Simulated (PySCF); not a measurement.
## Property calculation of C$_{3}$H$_{7}$Cu

- system: C$_{3}$H$_{7}$Cu (Cu(C2H4)Me), SMILES [CH3][Cu]1<-[CH2]=[CH2]->1
- method: B3LYP/6-31G*, RKS (PySCF 2.14.0)

The geometry comes from this level: GFN2-xTB.

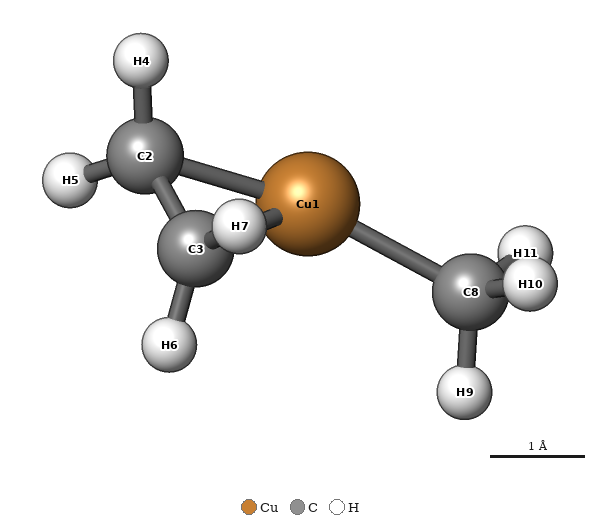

**Figure 1.** The structure as given in the input (ball-and-stick view, seen at a tilt; atoms are numbered from 1 in the order of the input). Sticks mark near contacts.

Results in brief:

```json
{"quantity": "outcome", "value": "converged"}
{"quantity": "total energy", "value": "−1758.770705 hartree"}
{"quantity": "basis functions", "value": "90"}
{"quantity": "HOMO", "value": "−5.68 eV"}
{"quantity": "LUMO", "value": "−1.67 eV"}
{"quantity": "dipole moment", "value": "2.53 D"}
{"quantity": "hardware", "value": "1 thread of Arm Neoverse V2, 24 GiB of memory available, shared host"}
{"quantity": "wall time", "value": "20 s"}
{"quantity": "peak memory", "value": "0.42 GiB"}
```

The input (job.py):
```python
# Cu(C2H4)Me
import numpy
from pyscf import gto, scf, dft, lo
from pyscf import df

system = gto.M(
    atom='''
Cu     0.289580     0.585390    -0.207110
C      0.317940     0.644920     1.714730
C     -0.264350    -0.538020     1.256210
H      1.320050     0.602400     2.141680
H     -0.327350     1.412120     2.142420
H     -1.333890    -0.653850     1.216850
H      0.295690    -1.455880     1.216870
C     -0.031770    -0.062710    -2.061560
H     -1.084780    -0.176090    -2.335900
H      0.436240    -1.019720    -2.309240
H      0.382640     0.661440    -2.774970
''',
    verbose=3,
    basis='6-31g*',
    max_memory=1860,
)

calc0 = dft.RKS(system, xc='b3lyp')
calc0 = calc0.density_fit(auxbasis=df.aug_etb(system, beta=2.0))
calc0.conv_tol = 1e-10
calc0.grids.level = 4
calc0.kernel()
if not calc0.converged:
    calc0 = calc0.newton().run(calc0.mo_coeff, calc0.mo_occ)

e_tot = calc0.e_tot
print('E = %.10f Eh' % e_tot)
dip = calc0.dip_moment()
pop, q = calc0.mulliken_pop()
quad = calc0.quad_moment()
occ = calc0.mo_coeff[:, calc0.mo_occ > 0]
iaos = lo.vec_lowdin(lo.iao.iao(system, occ), calc0.get_ovlp())
c = iaos.T @ calc0.get_ovlp() @ occ
pop_iao, q_iao = scf.hf.mulliken_pop(lo.iao.reference_mol(system), (c * calc0.mo_occ[calc0.mo_occ > 0]) @ c.T, numpy.eye(c.shape[0]), verbose=0)
print('IAO charges', numpy.round(q_iao, 4))
```

Launched with:
```bash
OMP_NUM_THREADS=1 python job.py
```

Output:
```
converged SCF energy = -1758.77070453299
E = -1758.7707045330 Eh
Dipole moment(X, Y, Z, Debye):  0.30286,  0.60652,  2.43546
 ** Mulliken pop  **
pop of  0 Cu 1s           1.99998
pop of  0 Cu 2s           1.99933
pop of  0 Cu 3s           1.99998
pop of  0 Cu 4s           0.55903
pop of  0 Cu 5s           0.26395
pop of  0 Cu 2px          1.99968
pop of  0 Cu 2py          1.99966
pop of  0 Cu 2pz          1.99955
pop of  0 Cu 3px          1.99810
pop of  0 Cu 3py          1.99828
pop of  0 Cu 3pz          1.99986
pop of  0 Cu 4px          0.03047
pop of  0 Cu 4py          0.03628
pop of  0 Cu 4pz          0.33216
pop of  0 Cu 5px          0.02587
pop of  0 Cu 5py          0.02494
pop of  0 Cu 5pz          0.03308
pop of  0 Cu 3dxy         1.29504
pop of  0 Cu 3dyz         1.12387
pop of  0 Cu 3dz^2        1.14648
pop of  0 Cu 3dxz         1.25522
pop of  0 Cu 3dx2-y2      1.30721
pop of  0 Cu 4dxy         0.65085
pop of  0 Cu 4dyz         0.60073
pop of  0 Cu 4dz^2        0.61293
pop of  0 Cu 4dxz         0.63949
pop of  0 Cu 4dx2-y2      0.65392
pop of  0 Cu 4f-3         0.00007
pop of  0 Cu 4f-2         0.00034
pop of  0 Cu 4f-1         0.00136
pop of  0 Cu 4f+0         0.00172
pop of  0 Cu 4f+1         0.00074
pop of  0 Cu 4f+2         0.00034
pop of  0 Cu 4f+3         0.00004
pop of  1 C 1s            1.99679
pop of  1 C 2s            0.66819
pop of  1 C 3s            0.60519
pop of  1 C 2px           0.72248
pop of  1 C 2py           0.71962
pop of  1 C 2pz           0.66447
pop of  1 C 3px           0.33821
pop of  1 C 3py           0.28348
pop of  1 C 3pz           0.39918
pop of  1 C 3dxy          0.00838
pop of  1 C 3dyz          0.00680
pop of  1 C 3dz^2         0.00607
pop of  1 C 3dxz          0.00723
pop of  1 C 3dx2-y2       0.00817
pop of  2 C 1s            1.99684
pop of  2 C 2s            0.68729
pop of  2 C 3s            0.61001
pop of  2 C 2px           0.74965
pop of  2 C 2py           0.74206
pop of  2 C 2pz           0.58114
pop of  2 C 3px           0.32466
pop of  2 C 3py           0.25526
pop of  2 C 3pz           0.38548
pop of  2 C 3dxy          0.01035
pop of  2 C 3dyz          0.00595
pop of  2 C 3dz^2         0.00781
pop of  2 C 3dxz          0.00279
pop of  2 C 3dx2-y2       0.01206
pop of  3 H 1s            0.52352
pop of  3 H 2s            0.30533
pop of  4 H 1s            0.52358
pop of  4 H 2s            0.30527
pop of  5 H 1s            0.52904
pop of  5 H 2s            0.27773
pop of  6 H 1s            0.52923
pop of  6 H 2s            0.27750
pop of  7 C 1s            1.99673
pop of  7 C 2s            0.65436
pop of  7 C 3s            0.72184
pop of  7 C 2px           0.67564
pop of  7 C 2py           0.67417
pop of  7 C 2pz           0.72147
pop of  7 C 3px           0.36467
pop of  7 C 3py           0.37001
pop of  7 C 3pz           0.52502
pop of  7 C 3dxy          0.00444
pop of  7 C 3dyz          0.00696
pop of  7 C 3dz^2         0.00373
pop of  7 C 3dxz          0.00470
pop of  7 C 3dx2-y2       0.00686
pop of  8 H 1s            0.52132
pop of  8 H 2s            0.34538
pop of  9 H 1s            0.52129
pop of  9 H 2s            0.34514
pop of  10 H 1s           0.52202
pop of  10 H 2s           0.34690
 ** Mulliken atomic charges  **
charge of    0Cu =      0.40947
charge of    1C =     -0.43426
charge of    2C =     -0.37135
charge of    3H =      0.17115
charge of    4H =      0.17116
charge of    5H =      0.19324
charge of    6H =      0.19327
charge of    7C =     -0.73061
charge of    8H =      0.13329
charge of    9H =      0.13357
charge of   10H =      0.13108
Traceless quadrupole moment (Debye*A):

IAO charges [ 0.826  -0.529  -0.3397  0.1444  0.1445  0.1593  0.1594 -0.9074  0.1153
  0.1157  0.1115]
```

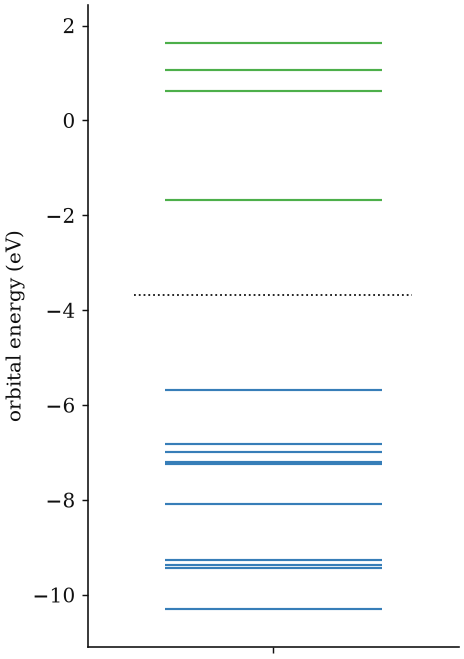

**Figure 2.** Orbital energies near the frontier; the dotted line parts filled from empty levels, and levels within 0.02 eV of each other stand side by side. Highest filled −5.68 eV, lowest empty −1.67 eV, 4.01 eV apart.
